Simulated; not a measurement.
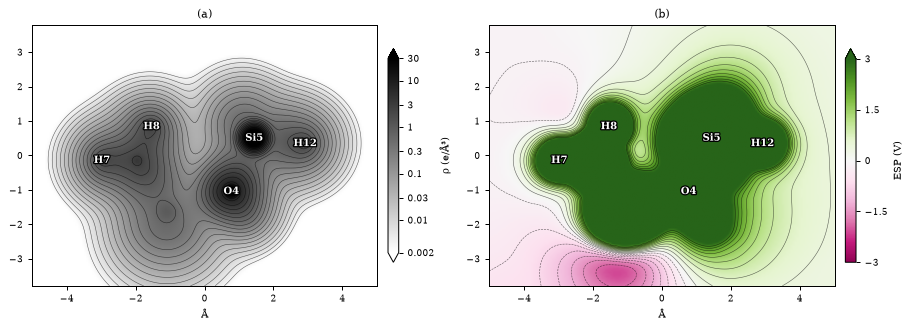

Figure 1: CH$_{4}$Si···H$_{4}$OSi. (a) electron density; (b) molecular electrostatic potential on the plane of atoms O4, Si5 and H12.

The reactant side of a reaction path; geometry: PBE0-D4/def2-TZVP.

Method: RKS PBE0-D4/def2-TZVPP.

```json
{"atom": "Si", "x (Å)": "1.5388", "y (Å)": "-0.9536", "z (Å)": "0.2373"}
{"atom": "C", "x (Å)": "1.5386", "y (Å)": "0.9446", "z (Å)": "-0.0349"}
{"atom": "H", "x (Å)": "-0.4217", "y (Å)": "-1.8092", "z (Å)": "-1.1431"}
{"atom": "O", "x (Å)": "-0.3920", "y (Å)": "-1.1771", "z (Å)": "-0.4217"}
{"atom": "Si", "x (Å)": "-1.7384", "y (Å)": "-0.2124", "z (Å)": "-0.0859"}
{"atom": "H", "x (Å)": "0.9896", "y (Å)": "-0.9078", "z (Å)": "1.6624"}
{"atom": "H", "x (Å)": "2.4288", "y (Å)": "1.3183", "z (Å)": "0.4879"}
{"atom": "H", "x (Å)": "0.6880", "y (Å)": "1.4996", "z (Å)": "0.3740"}
{"atom": "H", "x (Å)": "1.6608", "y (Å)": "1.2107", "z (Å)": "-1.0884"}
{"atom": "H", "x (Å)": "-1.7464", "y (Å)": "0.9694", "z (Å)": "-0.9767"}
{"atom": "H", "x (Å)": "-1.6094", "y (Å)": "0.1651", "z (Å)": "1.3329"}
{"atom": "H", "x (Å)": "-2.9367", "y (Å)": "-1.0477", "z (Å)": "-0.3436"}
```

What do the fields say about this system?

Answer. Atoms in the plane: O, Si and H.
Si–O (1.69 Å): ρ is about 1.1 e/Å³ halfway.
Si–H (1.48 Å): ρ is about 0.83 e/Å³ halfway.
Outside the dense part of the complex the potential is most negative (−2.1 V) near Si1, which lies off the plane.

Time and hardware: the PBE0-D4/def2-TZVPP run behind this (12 atoms in its input) took 7.5 s on 4 threads of AMD EPYC. Launch command: `dft run in.yaml --threads 4 --pin off --events-out ev --progress --plain --max-ram 9574MiB`. The host was shared, and the program was a development build.
